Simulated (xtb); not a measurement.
# Geometry relaxation of C4H6N (part 4 of 4)

Continued. System: C4H6N, multiplicity 2, SMILES N=C[C]1CC1. Method: GFN2-xTB (xtb 6.7.1). 

Geometry of the input (Å):
```
N  0.0425  2.0770  -0.9144
C  -0.4486  1.3518  -0.1797
C  -0.0764  0.0331  0.1074
C  -0.2477  -1.3017  0.5919
C  0.9007  -1.1645  -0.2639
H  -0.2936  3.0352  -0.9196
H  -1.4138  1.6813  0.4261
H  -1.0508  -1.8907  0.3929
H  0.0227  -1.4147  1.7502
H  1.9456  -0.8772  0.2652
H  0.9316  -1.4881  -1.1947
```

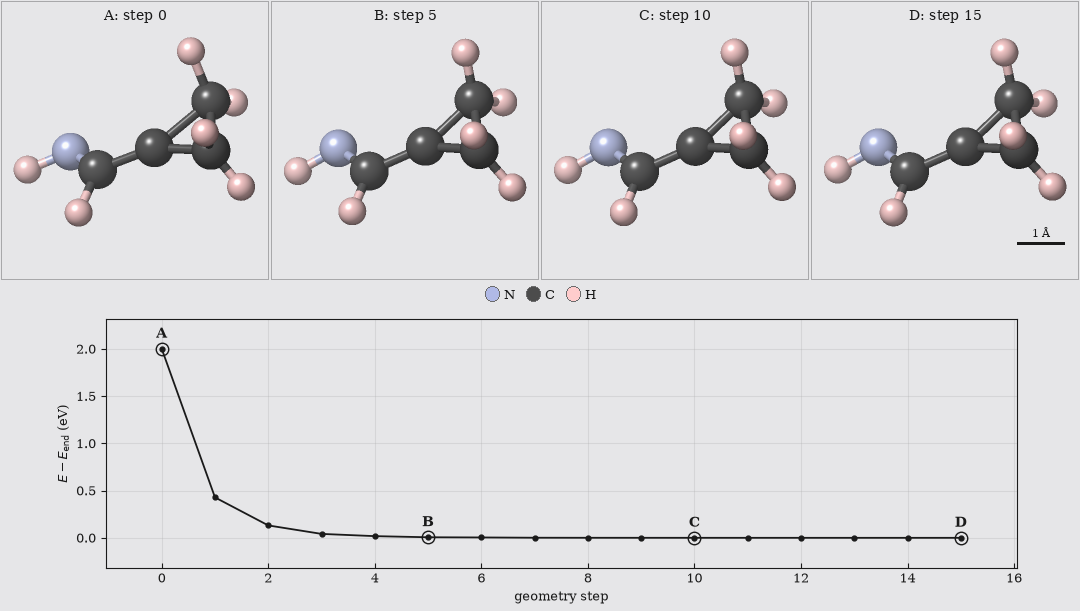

Frames of the relaxation (ball-and-stick view, seen at a tilt) above the curves, on which the letters mark them (steps are counted from 0).

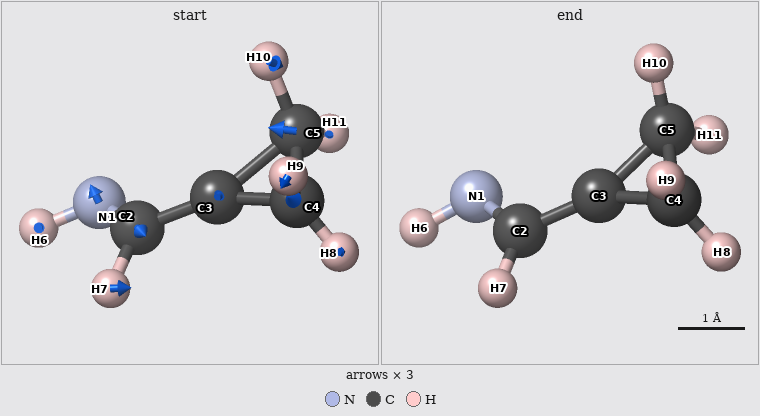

Before (left) and after (right) the relaxation, at one scale (ball-and-stick view, seen at a tilt). The blue arrows give the displacements, magnified 3 times. C5 moves most after the best rigid fit: 0.15 Å. By element the largest moves are C 0.15 Å, H 0.11 Å, N 0.10 Å. Among the contacts that change: N1–C2 1.143 → 1.300 Å, C3–C5 1.590 → 1.455 Å, C5–H10 1.206 → 1.082 Å, C4–H9 1.195 → 1.083 Å. Among the angles that change: C3–C5–H10 104.5° → 118.9°, C3–C4–C5 67.3° → 58.5°, C2–C3–C4 156.4° → 148.1°. The energy falls by 2.001 eV in 15 geometry steps. (Atoms are counted from 1 in the order of the input.)

### Results in brief

| quantity | value |
| --- | --- |
| outcome | converged |
| electrons treated | 27 |
| total energy | −14.410991 hartree |
| dispersion energy | −0.005257 hartree |
| basis functions | 26 |
| dipole moment | 2.34 D |
| hardware | 1 thread of Intel Xeon @ 2.70GHz, 189 GiB of memory available, shared host |
| peak memory | 0.071 GiB |

Settings noted for this run: method = gfn2-xtb; task = optimise; x = {"model_hessian": "swart"}; opt_level = tight; partner = base. Also noted for this run: no spin polarisation: high-spin states lie too high.

Run time: the xtb run behind this (11 atoms in its input) needed 0.12 s of wall time on one thread of Intel Xeon at 2.7 GHz. Launch command: `xtb input.xyz --opt tight -I xtb.inp --gfn2 --chrg 0 -u 1 > xtb.out`. The machine was shared, so the time is rough.
